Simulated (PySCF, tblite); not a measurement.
# C₆H₁₁BFN: geometry, infrared bands and NMR shifts

Wanted: the infrared bands and NMR shifts of C₆H₁₁BFN (`[BH3-][N+]#CCCCC(=C)F`), by calculation.

Computed with tblite 0.8.0 and PySCF 2.14.0, with density-fitted response routines of our own, on a single molecule in the gas phase. Atoms count from 0, in the outputs and in this text.

### Step 1. Starting geometry

20 atoms, charge 0, multiplicity 1; geometry from: force field or distance geometry start.

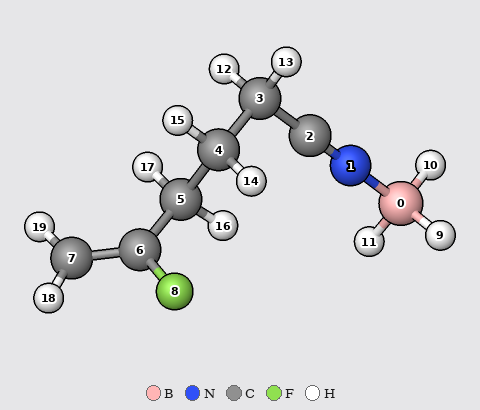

The starting geometry (boron pink, nitrogen blue, carbon grey, fluorine green, hydrogen white), atoms numbered.

### Step 2. Optimising the geometry with GFN2-xTB

The job: settings as JSON, then the geometry in Å.

```
{"job": {"kind": "relax", "xc": "GFN2-xTB", "basis": "xTB"}, "charge": 0, "multiplicity": 1}
B     -3.594600     0.958300    -0.562400
N     -2.488500    -0.012000    -0.442300
C     -1.595700    -0.783400    -0.337300
C     -0.506800    -1.722700    -0.253800
C      0.643600    -1.063900     0.462400
C      1.102000     0.168400    -0.324100
C      2.230500     0.823000     0.359000
C      3.445900     1.008900    -0.150500
F      2.020600     1.270600     1.636200
H     -3.985500     1.297500     0.515200
H     -4.487300     0.521200    -1.241300
H     -3.181400     1.894500    -1.157000
H     -0.161500    -2.035900    -1.246600
H     -0.820200    -2.632200     0.315500
H      0.377900    -0.737200     1.499400
H      1.492500    -1.775100     0.441200
H      0.215600     0.831400    -0.338100
H      1.392700    -0.191800    -1.326200
H      4.184200     1.515100     0.489300
H      3.710700     0.676000    -1.160900
```

Started as:

```bash
OMP_NUM_THREADS=1 python probes_run.py task.json out
```

The driver reads the jobs from task.json and runs them one after another.

Standard output:

```text
step      E/eV     max force
  0    -742.42149    3.582
  1    -742.28339    9.935
  2    -742.60338    0.796
  3    -742.64104    0.593
  4    -742.70560    0.477
  5    -742.73234    0.350
  6    -742.75037    0.306
  7    -742.76158    0.178
  8    -742.76766    0.169
  9    -742.77150    0.149
 10    -742.77485    0.156
 11    -742.77762    0.137
 12    -742.77942    0.100
 13    -742.78043    0.065
 14    -742.78113    0.053
 15    -742.78166    0.048
 16    -742.78204    0.044
 17    -742.78233    0.042
 18    -742.78262    0.046
 19    -742.78294    0.037
 20    -742.78322    0.041
 21    -742.78343    0.030
 22    -742.78358    0.033
 23    -742.78369    0.029
 24    -742.78379    0.026
 25    -742.78387    0.020
 26    -742.78393    0.018
 27    -742.78398    0.016
 28    -742.78403    0.017
 29    -742.78409    0.018
 30    -742.78415    0.018
 31    -742.78423    0.020
 32    -742.78430    0.021
 33    -742.78437    0.019
 34    -742.78444    0.023
 35    -742.78448    0.016
 36    -742.78452    0.012
 37    -742.78455    0.012
 38    -742.78457    0.012
 39    -742.78459    0.010
 40    -742.78461    0.010
 41    -742.78463    0.010
```

Step by step: (not every step is listed) (the energy doesn't fall at every step)

```
step  energy from step 0 (eV)  largest force (eV/Å)
   0                   0.0000                3.5822
   1                   0.1381                9.9351
   2                  -0.1819                0.7962
   3                  -0.2196                0.5930
   4                  -0.2841                0.4768
   5                  -0.3109                0.3504
   6                  -0.3289                0.3063
   7                  -0.3401                0.1784
   8                  -0.3462                0.1688
  10                  -0.3534                0.1561
  12                  -0.3579                0.0999
  14                  -0.3596                0.0526
  16                  -0.3606                0.0445
  18                  -0.3611                0.0463
  20                  -0.3617                0.0406
  22                  -0.3621                0.0328
  24                  -0.3623                0.0265
  26                  -0.3624                0.0180
  28                  -0.3625                0.0171
  30                  -0.3627                0.0176
  32                  -0.3628                0.0208
  34                  -0.3630                0.0227
  36                  -0.3630                0.0120
  37                  -0.3631                0.0117
  38                  -0.3631                0.0120
  39                  -0.3631                0.0103
  40                  -0.3631                0.0105
  41                  -0.3631                0.0096
```

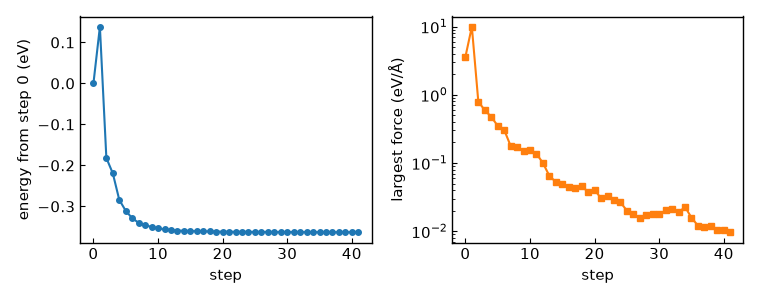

Energy and force, step by step.

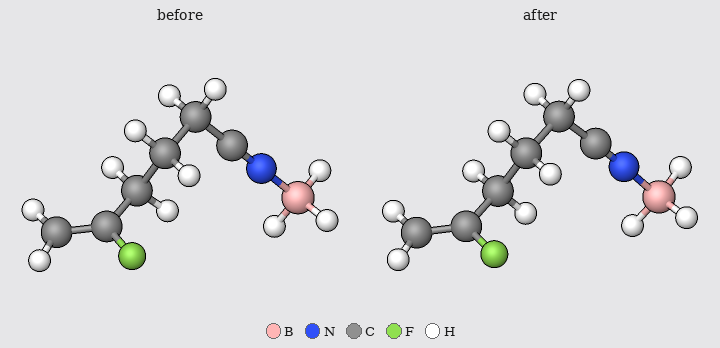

Before and after, at one scale.

Distances of close pairs at the start and the end, largest changes first:

```
  bond  before (Å)  after (Å)  change (Å)
 N1–C2       1.185      1.151      -0.034
 C3–C4       1.507      1.536      +0.029
C4–H14       1.119      1.092      -0.028
C7–H18       1.100      1.075      -0.025
C3–H13       1.118      1.094      -0.024
C7–H19       1.096      1.073      -0.023
 C5–C6       1.473      1.495      +0.022
C4–H15       1.108      1.092      -0.016
```

The final coordinates are the input of the step that follows.

### Step 3. Infrared spectrum with GFN2-xTB

The job: settings as JSON, then the geometry in Å.

```
{"job": {"kind": "ir", "xc": "GFN2-xTB", "basis": "xTB"}, "charge": 0, "multiplicity": 1}
B     -3.589606     0.951801    -0.575847
N     -2.525965    -0.043910    -0.445948
C     -1.671480    -0.809514    -0.358126
C     -0.563747    -1.718479    -0.242602
C      0.635676    -1.046833     0.442451
C      1.105836     0.191440    -0.329454
C      2.274282     0.831366     0.348367
C      3.490734     1.018267    -0.124779
F      1.982319     1.242217     1.606177
H     -3.927359     1.219201     0.535896
H     -4.452239     0.428175    -1.211214
H     -3.087056     1.871829    -1.148082
H     -0.283324    -2.053480    -1.246455
H     -0.881382    -2.591652     0.334714
H      0.359585    -0.753128     1.456838
H      1.451122    -1.770288     0.507446
H      0.286928     0.915811    -0.372458
H      1.388782    -0.075662    -1.348001
H      4.249259     1.499796     0.465408
H      3.752485     0.703721    -1.116759
```

Standard output:

```text
mode    cm-1     km/mol
  1      33.0      2.82
  2      35.4      0.15
  3      44.0      2.27
  4      76.2      3.40
  5     120.0      1.56
  6     157.0      0.35
  7     179.9      1.70
  8     216.7      0.55
  9     304.3      1.69
 10     331.2      0.13
 11     373.0      0.57
 12     445.6      6.18
 13     501.4      1.86
 14     584.4      2.91
 15     693.7     19.10
 16     723.7      2.53
 17     798.2     38.18
 18     842.0     24.03
 19     854.1      7.31
 20     857.4      1.97
 21     876.7     31.18
 22     903.2     32.03
 23     941.9      7.96
 24     970.1     51.88
 25    1044.1      3.91
 26    1061.1     49.24
 27    1098.5     67.97
 28    1103.0     72.33
 29    1125.3      8.98
 30    1167.9      5.02
 31    1174.7     10.14
 32    1181.1      3.74
 33    1228.6     84.92
 34    1257.6     10.27
 35    1278.1     17.17
 36    1303.2      8.25
 37    1346.4      1.98
 38    1381.0      3.92
 39    1423.3      7.13
 40    1458.1      3.92
 41    1479.3      2.22
 42    1734.8    101.20
 43    2369.3     71.72
 44    2407.9    199.97
 45    2423.0    191.08
 46    2440.5    263.36
 47    2941.6     10.99
 48    2958.9     12.54
 49    2963.7      4.15
 50    2987.3     39.17
 51    2998.6      5.86
 52    3009.2     41.44
 53    3134.3      0.94
 54    3173.3     14.35
```

Which atoms move in the most intense modes:

```
cm⁻¹  km/mol                                 atoms
1098    68.0   H12 26 %, C3 18 %, C4 18 %, N1 12 %
1103    72.3  H10 27 %, H11 27 %, H9 27 %, B0 18 %
1229    84.9                               C6 52 %
1735   101.2                      C6 56 %, C7 38 %
2369    71.7                      C2 55 %, N1 38 %
2408   200.0                              H11 78 %
2423   191.1                     H10 49 %, H9 41 %
2440   263.4           H9 48 %, H10 35 %, H11 11 %
```

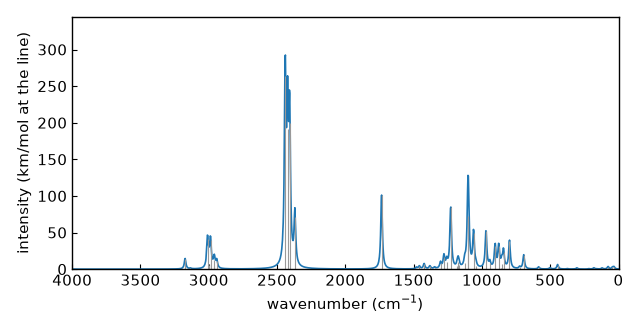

The infrared spectrum from these modes, unscaled. Lines are broadened to a width of 14 cm⁻¹ (Lorentzian).

### Step 4. NMR shieldings: PBE0/pcSseg-1

Settings changed since step 3:

```diff
@@ -1,2 +1,2 @@
-{"job": {"kind": "ir", "xc": "GFN2-xTB", "basis": "xTB"}, "charge": 0, "multiplicity": 1}
+{"job": {"kind": "nmr", "xc": "PBE0", "basis": "pcSseg-1"}, "charge": 0, "multiplicity": 1}
 B     -3.589606     0.951801    -0.575847
```

Method: GIAO PBE0/pcSseg-1 NMR shielding, non-relativistic, gas phase.

Standard output:

```text
coarse grid: 16576 points
cycle   1  E = -413.9452864040  dE =  1.181e+00  |g| = 6.696e-01  |ddm| = 3.886e+00
cycle   2  E = -413.7478843950  dE =  1.974e-01  |g| = 1.172e+00  |ddm| = 1.383e+00
cycle   3  E = -414.0492267508  dE = -3.013e-01  |g| = 2.464e-01  |ddm| = 8.725e-01
cycle   4  E = -414.0607455601  dE = -1.152e-02  |g| = 8.021e-02  |ddm| = 1.746e-01
cycle   5  E = -414.0619023852  dE = -1.157e-03  |g| = 2.365e-02  |ddm| = 5.772e-02
cycle   6  E = -414.0620361764  dE = -1.338e-04  |g| = 5.818e-03  |ddm| = 2.229e-02
cycle   7  E = -414.0620434020  dE = -7.226e-06  |g| = 1.967e-03  |ddm| = 5.744e-03
final grid: 160144 points
cycle   8  E = -414.1213178723  dE = -5.199e-05  |g| = 8.385e-03  |ddm| = 3.338e-02
cycle   9  E = -414.1213107136  dE =  7.159e-06  |g| = 1.017e-02  |ddm| = 1.509e-02
cycle  10  E = -414.1213360222  dE = -2.531e-05  |g| = 1.645e-03  |ddm| = 8.498e-03
cycle  11  E = -414.1213366264  dE = -6.041e-07  |g| = 2.996e-04  |ddm| = 1.303e-03
cycle  12  E = -414.1213366447  dE = -1.839e-08  |g| = 1.406e-04  |ddm| = 3.235e-04
cycle  13  E = -414.1213366483  dE = -3.527e-09  |g| = 4.172e-05  |ddm| = 1.181e-04
cycle  14  E = -414.1213366485  dE = -2.627e-10  |g| = 2.149e-05  |ddm| = 3.801e-05
converged SCF energy = -414.1213366485

GIAO shielding tensors (ppm)
atom      isotropic    diamagn.    paramagn.     s11        s22        s33       span
  0 B      143.907     193.748     -49.841    132.180    132.495    167.044     34.864
  1 N       27.401     329.867    -302.466   -124.424   -116.922    323.549    447.973
  2 C       71.286     270.283    -198.997    -23.738    -17.529    255.124    278.862
  3 C      167.373     249.240     -81.867    153.513    170.205    178.400     24.887
  4 C      158.626     251.091     -92.465    144.631    162.280    168.967     24.336
  5 C      150.104     251.053    -100.948    132.340    146.823    171.150     38.810
  6 C       10.826     250.143    -239.318   -100.111     61.522     71.066    171.177
  7 C       89.502     256.497    -166.996     -9.487    121.200    156.792    166.279
  8 F      270.058     477.659    -207.601    161.303    279.644    369.228    207.925
  9 H       29.860      30.293      -0.433     26.599     28.863     34.117      7.517
 10 H       29.854      28.588       1.266     26.464     28.827     34.270      7.805
 11 H       29.794      31.290      -1.496     26.351     29.177     33.855      7.505
 12 H       29.246      29.383      -0.138     24.731     27.761     35.245     10.513
 13 H       28.871      27.408       1.463     23.464     27.184     35.964     12.500
 14 H       29.444      32.878      -3.433     24.679     29.786     33.867      9.188
 15 H       30.105      31.600      -1.495     25.228     29.254     35.832     10.604
 16 H       28.905      34.194      -5.290     24.368     29.291     33.055      8.687
 17 H       29.772      33.943      -4.170     25.432     29.884     34.001      8.569
 18 H       26.773      27.801      -1.028     23.740     24.885     31.696      7.956
 19 H       27.104      31.350      -4.246     24.609     25.479     31.223      6.615
```

Wall time 57 s (1 thread of Arm Neoverse N1, shared host); peak memory 0.93 GiB.

Shifts follow as δ = σ(reference) − σ, with reference shieldings (ppm) from runs at the same level and on the same kind of geometry: ¹H TMS 31.72, ¹³C TMS 186.9, ¹⁹F CFCl3 170.9, ¹⁵N NH3 267.7, ¹¹B BF3·OEt2 100.1. The references are single molecules in the gas phase, so shifts against H2O, NH3, PH3, H3PO4 or CFCl3 are not on the usual liquid scales and can be off by tens of ppm. Atoms listed in one row are averaged.

```
       atoms                            environment  σ (ppm)  δ (ppm)  δ scaled to CDCl3
          C6        fully substituted alkene carbon     10.8    176.1              170.0
          C2                  nitrilium-type carbon     71.3    115.6              110.9
          C7                   terminal =CH2 carbon     89.5     97.4               93.2
          C5                        allylic sp3 CH2    150.1     36.8               34.0
          C4                                sp3 CH2    158.6     28.3               25.7
          C3                 sp3 CH2 α to a nitrile    167.4     19.6               17.2
         H18     hydrogen on a terminal =CH2 carbon    26.77     4.94               4.77
         H19     hydrogen on a terminal =CH2 carbon    27.10     4.61               4.45
    H12, H13  hydrogen on an sp3 CH2 α to a nitrile    29.06     2.66               2.61
    H16, H17         hydrogen on an allylic sp3 CH2    29.34     2.38               2.35
    H14, H15                 hydrogen on an sp3 CH2    29.77     1.94               1.94
H9, H10, H11        hydrogen on a boron bonded to N    29.84     1.88                  –
          B0                 boron bonded to N, 3 H    143.9    -43.8                  –
          N1       donor nitrogen of a Lewis adduct     27.4    240.3                  –
          F8                       vinylic fluorine    270.1    -99.1                  –
```

The scaled column applies a straight-line fit of computed shieldings to shifts measured in CDCl3, and one for carbons that bear F (root-mean-square error 0.16 ppm for H, 1.9 ppm for C).

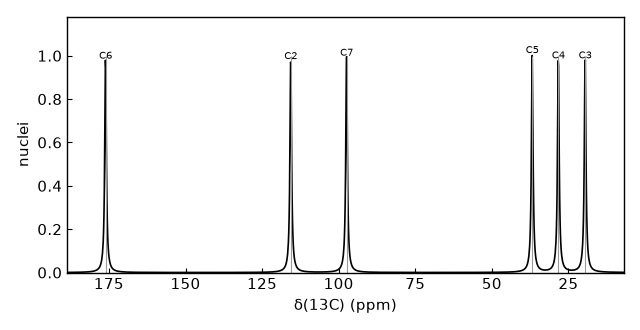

¹³C lines at the computed shifts, without couplings. Lines are broadened to a width of 0.63 ppm (Lorentzian).

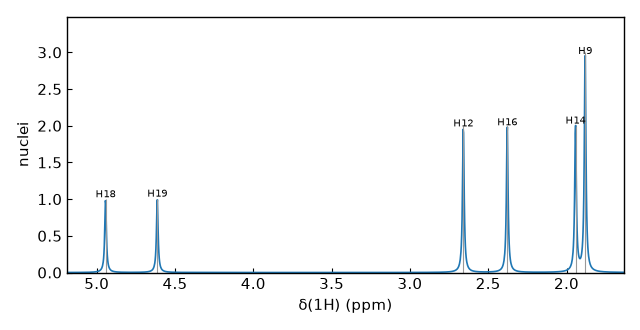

¹H lines at the computed shifts, without couplings. Lines are broadened to a width of 0.01 ppm (Lorentzian).

The run also stored atomic charges by several schemes (e):

```
atoms  Mulliken    IAO  Hirshfeld  ESP fit
   B0     -0.11  -0.42      -0.10    -0.15
   N1     -0.26   0.05       0.00    -0.05
   C2      0.24   0.19       0.17     0.27
   C3     -0.15  -0.29      -0.03    -0.32
   C4     -0.26  -0.24      -0.05     0.17
   C5     -0.23  -0.28      -0.07    -0.23
   C6      0.15   0.30       0.10     0.32
   C7     -0.20  -0.39      -0.13    -0.67
   F8     -0.28  -0.28      -0.08    -0.19
```

ESP fit charges:

B0 -0.15; N1 -0.05; C2 0.27; C3 -0.32; C4 0.17; C5 -0.23; C6 0.32; C7 -0.67; F8 -0.19; H9 -0.07; H10 -0.07; H11 -0.08; H12 0.15; H13 0.15; H14 0.03; H15 0.02; H16 0.12; H17 0.10; H18 0.26; H19 0.24

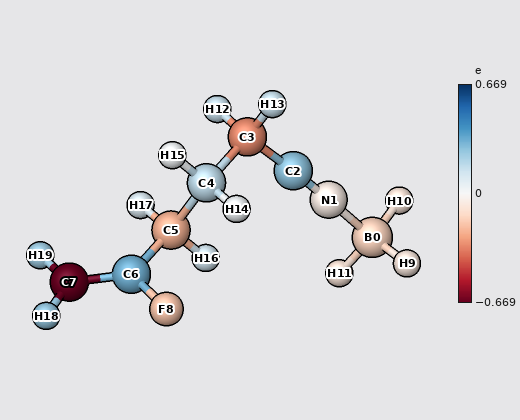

ESP fit charges, as colours on the atoms.

Mayer bond orders: B0–N1 0.79, N1–C2 2.55, C2–C3 1.02, C3–C4 1.04, C4–C5 1.00, C5–C6 1.04, C6–C7 1.94, C6–F8 0.93.

### Step 5. What came out

```
                                                              quantity                                     value
                             strongest single infrared mode (GFN2-xTB)                     2440 cm⁻¹, 263 km/mol
                                          zero-point energy (GFN2-xTB)                             98.0 kcal/mol
                                ¹³C shifts against TMS (PBE0/pcSseg-1)  176.1, 115.6, 97.4, 36.8, 28.3, 19.6 ppm
¹H shifts against TMS (PBE0/pcSseg-1, means over atoms taken as alike)    4.94, 4.61, 2.66, 2.38, 1.94, 1.88 ppm
                           ¹¹B shifts against BF3·OEt2 (PBE0/pcSseg-1)                                 -43.8 ppm
                                ¹⁵N shifts against NH3 (PBE0/pcSseg-1)                                 240.3 ppm
                              ¹⁹F shifts against CFCl3 (PBE0/pcSseg-1)                                 -99.1 ppm
```

**Reading.** The optimisation took 41 steps and gained 0.363 eV; among the close pairs (by a distance rule), N1–C2 changed most, from 1.185 to 1.151 Å. No mode is imaginary among the 54: a minimum at this level. The strongest single mode, at 2440 cm⁻¹, moves mainly H9 and H10. GFN2-xTB is a fitted tight-binding method: band positions and strengths are rough. Its intensities can rank the bands wrongly. At PBE0/pcSseg-1: The widest tensor belongs to N1: span 448 ppm, with a paramagnetic part of -302 ppm.
